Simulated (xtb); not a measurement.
Run report: CH7NOSi, frequency calculation (part 2 of 2)

The same run, continued: CH7NOSi; GFN2-xTB (xtb 6.7.1). The geometry was optimised with GFN2-xTB. The settings are looser than a standard set-up, so the numbers are not reference values.

Geometry of the input (Å):
```
C  -1.1659  1.1773  -0.0352
N  -0.5228  -0.0873  -0.2952
Si 1.0177  -0.5070  0.3500
O  1.4257  -1.9699  -0.2299
H  -1.8861  1.4031  -0.8245
H  -0.4078  1.9569  -0.0214
H  -1.6904  1.1962  0.9272
H  -1.2019  -0.8309  -0.3790
H  1.1153  -0.7527  1.7873
H  1.9153  0.5533  -0.1118
H  1.4009  -2.1389  -1.1676
```

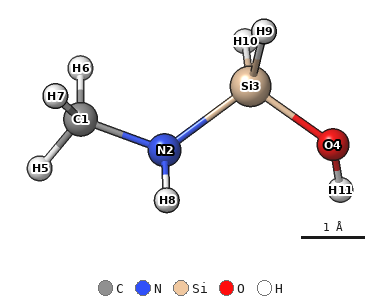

**Figure 1.** The input geometry (ball-and-stick view, seen on its broad side; atoms are numbered from 1 in the order of the input).

**What the program printed, continued**
```
Wiberg/Mayer (AO) data.
largest (>0.10) Wiberg bond orders for each atom

 ---------------------------------------------------------------------------
     #   Z sym  total        # sym  WBO       # sym  WBO       # sym  WBO
 ---------------------------------------------------------------------------
     1   6 C    3.986 --     2 N    1.046     6 H    0.992     5 H    0.983
                             7 H    0.981
     2   7 N    3.242 --     3 Si   1.107     1 C    1.046     8 H    0.964
     3  14 Si   4.025 --     4 O    1.143     2 N    1.107     9 H    0.881
                            10 H    0.880
     4   8 O    2.144 --     3 Si   1.143    11 H    0.895
     5   1 H    0.999 --     1 C    0.983
     6   1 H    0.999 --     1 C    0.992
     7   1 H    1.000 --     1 C    0.981
     8   1 H    0.980 --     2 N    0.964
     9   1 H    0.993 --     3 Si   0.881
    10   1 H    0.990 --     3 Si   0.880
    11   1 H    0.913 --     4 O    0.895
 ---------------------------------------------------------------------------

Topologies differ in total number of bonds
Writing topology from bond orders to xtbtopo.mol

molecular dipole:
                 x           y           z       tot (Debye)
 q only:       -0.211       0.189      -0.284
   full:       -0.494       0.159      -0.385       1.642
molecular quadrupole (traceless):
                xx          xy          yy          xz          yz          zz
Molecule has no symmetry elements
It seems to be the C1 point group
 q only:       -0.322       1.141      -1.037      -1.276       2.950       1.359
  q+dip:       -0.525       2.883      -1.821      -2.072       3.148       2.346
   full:       -0.159       1.740      -1.180      -2.246       4.249       1.339

           -------------------------------------------------
          |               Frequency Printout                |
           -------------------------------------------------
 projected vibrational frequencies (cm⁻¹)
eigval :       -0.00    -0.00     0.00     0.00     0.00     0.00
eigval :      108.65   158.81   196.04   273.86   334.23   539.81
eigval :      553.70   597.29   754.66   787.05   807.54   840.31
eigval :      903.09  1065.78  1115.89  1166.07  1366.79  1424.17
eigval :     1493.72  1506.06  2227.17  2267.95  2901.19  2969.16
eigval :     3031.10  3426.93  3678.94
 reduced masses (amu)
   1: 16.71   2: 15.97   3: 16.41   4: 11.08   5: 12.79   6: 17.57   7: 10.32   8:  5.40
   9: 12.49  10:  4.66  11: 10.98  12:  2.81  13:  7.03  14:  1.40  15:  3.02  16: 10.33
  17:  5.15  18:  5.85  19: 20.01  20:  3.02  21:  3.73  22: 11.07  23:  5.60  24:  2.47
  25:  1.56  26:  1.55  27:  2.10  28:  1.58  29:  1.79  30:  1.62  31:  1.66  32:  1.85
  33:  1.88
 IR intensities (km·mol⁻¹)
   1:  0.40   2:  0.35   3:  0.03   4:  0.89   5:  1.17   6:  0.17   7:  1.61   8:  1.57
   9:  2.40  10: 93.13  11: 59.13  12: 40.30  13:200.52  14:  4.47  15: 90.33  16: 56.89
  17:261.48  18:328.01  19:230.60  20: 26.20  21:  3.32  22: 79.18  23: 77.78  24:  2.02
  25:  3.12  26:  1.93  27:433.46  28:189.83  29: 79.51  30: 56.31  31: 32.27  32:  7.60
  33:  8.46
 Raman intensities (Ä⁴*amu⁻¹)
   1:  0.00   2:  0.00   3:  0.00   4:  0.00   5:  0.00   6:  0.00   7:  0.00   8:  0.00
   9:  0.00  10:  0.00  11:  0.00  12:  0.00  13:  0.00  14:  0.00  15:  0.00  16:  0.00
  17:  0.00  18:  0.00  19:  0.00  20:  0.00  21:  0.00  22:  0.00  23:  0.00  24:  0.00
  25:  0.00  26:  0.00  27:  0.00  28:  0.00  29:  0.00  30:  0.00  31:  0.00  32:  0.00
  33:  0.00
 output can be read by thermo (or use thermo option).
 writing <g98.out> molden fake output.
 recommended (thermochemical) frequency scaling factor: 1.0
           -------------------------------------------------
          |             Thermodynamic Functions             |
           -------------------------------------------------

c1  symmetry found (for desy threshold:  0.10E+00) used in thermo

          ...................................................
          :                      SETUP                      :
          :.................................................:
          :  # frequencies                          27      :
          :  # imaginary freq.                       0      :
          :  linear?                             false      :
          :  only rotor calc.                    false      :
          :  symmetry                               c1      :
          :  rotational number                       1      :
          :  scaling factor                  1.0000000      :
          :  rotor cutoff                   50.0000000 cm⁻¹ :
          :  imag. cutoff                  -20.0000000 cm⁻¹ :
          :.................................................:

    mode    ω/cm⁻¹     T·S(HO)/kcal·mol⁻¹    T·S(FR)/kcal·mol⁻¹   T·S(vib)
   ------------------------------------------------------------------------
       1    108.65    -0.98175 ( 95.71%)    -0.82625 (  4.29%)    -0.97508
       2    158.81    -0.76442 ( 99.03%)    -0.71393 (  0.97%)    -0.76393
       3    196.04    -0.64697 ( 99.58%)    -0.65159 (  0.42%)    -0.64699
       4    273.86    -0.46861 ( 99.89%)    -0.55262 (  0.11%)    -0.46871
   ------------------------------------------------------------------------

   temp. (K)  partition function   enthalpy   heat capacity  entropy
                                   cal/mol     cal/K/mol   cal/K/mol   J/K/mol
 298.15  VIB   17.6                 2359.411     16.589     13.592
         ROT  0.680E+05              888.752      2.981     25.093
         INT  0.120E+07             3248.164     19.570     38.685
         TR   0.656E+27             1481.254      4.968     38.927
         TOT                        4729.4176    24.5382    77.6126   324.7312

       T/K    H(0)-H(T)+PV         H(T)/Eh          T*S/Eh         G(T)/Eh
   ------------------------------------------------------------------------
    298.15    0.753681E-02    0.906807E-01    0.368763E-01    0.538045E-01
   ------------------------------------------------------------------------

         :::::::::::::::::::::::::::::::::::::::::::::::::::::
         ::                  THERMODYNAMIC                  ::
         :::::::::::::::::::::::::::::::::::::::::::::::::::::
         :: total free energy         -14.439856822926 Eh   ::
         ::.................................................::
         :: total energy              -14.493661287780 Eh   ::
         :: zero point energy           0.083143915970 Eh   ::
         :: G(RRHO) w/o ZPVE           -0.029339451116 Eh   ::
         :: G(RRHO) contrib.            0.053804464854 Eh   ::
         :::::::::::::::::::::::::::::::::::::::::::::::::::::

           -------------------------------------------------
          | TOTAL ENERGY              -14.493661287780 Eh   |
          | TOTAL ENTHALPY            -14.402980565087 Eh   |
          | TOTAL FREE ENERGY         -14.439856822926 Eh   |
          | GRADIENT NORM               0.000078526722 Eh/α |
          | HOMO-LUMO GAP               5.863100594322 eV   |
           -------------------------------------------------

------------------------------------------------------------------------
------------------------------------------------------------------------
 total:
 *  cpu-time:     0 d,  0 h,  0 min,  0.719 sec
 * ratio c/w:     0.993 speedup
 SCF:
 *  cpu-time:     0 d,  0 h,  0 min,  0.012 sec
 * ratio c/w:     1.000 speedup
 analytical hessian:
 *  cpu-time:     0 d,  0 h,  0 min,  0.686 sec
 * ratio c/w:     0.993 speedup
```

**File vibspectrum**
```
$vibrational spectrum
#  mode     symmetry     wave number   IR intensity    selection rules
#                         cm**(-1)      (km*mol⁻¹)        IR
     1                      -0.00         0.00000          -
     2                      -0.00         0.00000          -
     3                       0.00         0.00000          -
     4                       0.00         0.00000          -
     5                       0.00         0.00000          -
     6                       0.00         0.00000          -
     7        a            108.65         1.61120         YES
     8        a            158.81         1.57483         YES
     9        a            196.04         2.40419         YES
    10        a            273.86        93.13272         YES
    11        a            334.23        59.12575         YES
    12        a            539.81        40.29522         YES
    13        a            553.70       200.52473         YES
    14        a            597.29         4.46800         YES
    15        a            754.66        90.32787         YES
    16        a            787.05        56.88878         YES
    17        a            807.54       261.47716         YES
    18        a            840.31       328.01231         YES
    19        a            903.09       230.59576         YES
    20        a           1065.78        26.20138         YES
    21        a           1115.89         3.32063         YES
    22        a           1166.07        79.18367         YES
    23        a           1366.79        77.78410         YES
    24        a           1424.17         2.02482         YES
    25        a           1493.72         3.12095         YES
    26        a           1506.06         1.92764         YES
    27        a           2227.17       433.46008         YES
    28        a           2267.95       189.83042         YES
    29        a           2901.19        79.50619         YES
    30        a           2969.16        56.31104         YES
    31        a           3031.10        32.27176         YES
    32        a           3426.93         7.60346         YES
    33        a           3678.94         8.45966         YES
$end
```

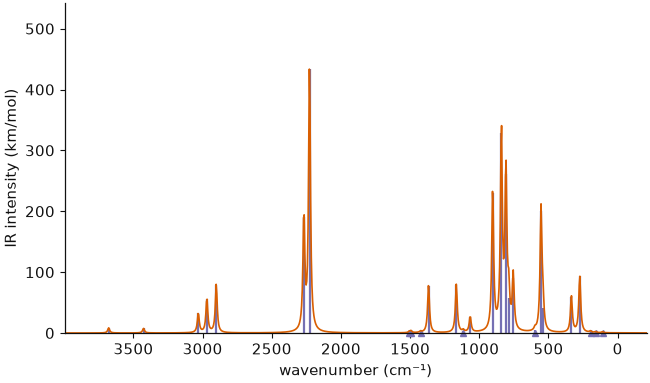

**Figure 2.** Harmonic infrared spectrum, unscaled: sticks (degenerate modes added up, dark ones marked on the axis) with a Lorentzian envelope of 16 cm⁻¹ full width, scaled to the tallest stick. 27 modes from 109 to 3679 cm⁻¹, none imaginary. The strongest line is at 2227 cm⁻¹ (433 km/mol).

**Summary**

```csv
quantity,value
outcome,converged
electrons treated,26
total energy,−14.493661 hartree
dispersion energy,−0.005389 hartree
basis functions,29
HOMO,−9.88 eV
LUMO,−4.02 eV
zero-point energy,0.083144 hartree
dipole moment,1.64 D
"wavenumbers, lowest and highest",109 and 3679 cm⁻¹
hardware,"1 thread of Intel Xeon @ 2.50GHz (Skylake/Cascade Lake), 189 GiB of memory available, shared host"
wall time,0.77 s
peak memory,0.072 GiB
```

Settings noted for this run: method = gfn2-xtb; task = frequencies; x = {"hess_step": 0.02}; geo = {"prev": "A"}. These settings are looser than, or depart from, a standard set-up, so the numbers are not reference values for this system.
